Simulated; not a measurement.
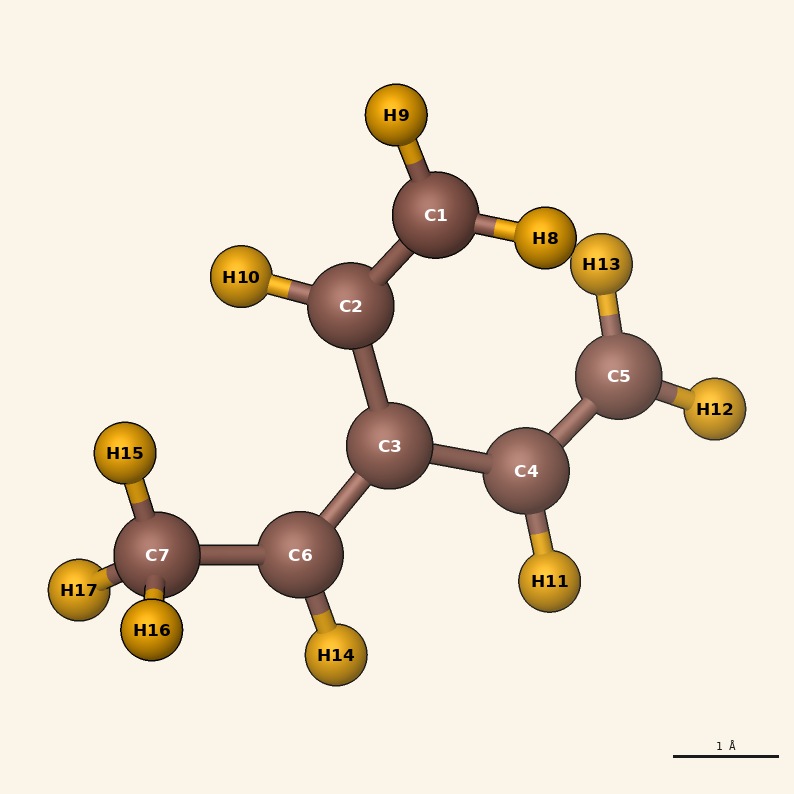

The picture comes from a calculation with the program.

Atoms carry their numbers in the input. The species has charge +1 and is a spin doublet. Geometry: the geometry of the neutral molecule.

Give the bond lengths.

```tsv
bond	length (Å)
C1–C2	1.330
C1–H8	1.083
C1–H9	1.084
C2–C3	1.470
C2–H10	1.087
C3–C4	1.464
C3–C6	1.346
C4–C5	1.331
C4–H11	1.088
C5–H12	1.083
C5–H13	1.083
C6–C7	1.486
C6–H14	1.088
C7–H15	1.089
C7–H16	1.096
C7–H17	1.095
```

Timing: the PBE-D4/def2-TZVPP run behind this (17 atoms in its input) took 3.2 s (wall time) on one NVIDIA H100 GPU, with 2 threads of AMD EPYC 7R13. The host and GPU were shared, and the program was a development build.
